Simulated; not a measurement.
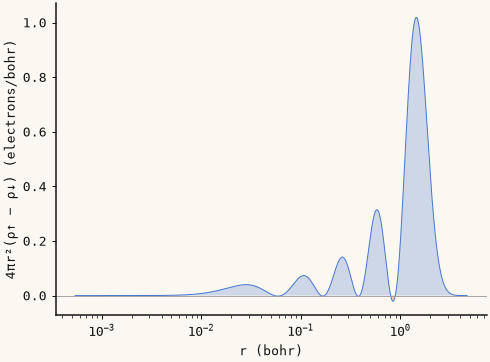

Np⁸⁺ (Z = 93, 85 electrons) in the configuration [Xe] 4f14 5d10 6s2 6p5 (high spin). Theory: scalar-relativistic Kohn-Sham, PBE, spin-polarised, spherical densities, finite nucleus (computed with the in-house radial solver).

The plot shows the radial spin density.

Read the plot.

Answer. The curve integrates to 1 unpaired electron, held by 6p (+1). Its largest value, 1.02 electrons/bohr, lies near r = 1.5 bohr. Regions of the opposite sign are negligible.

Cost: the run behind this took 0.17 s (wall time) on one thread (processor not recorded).
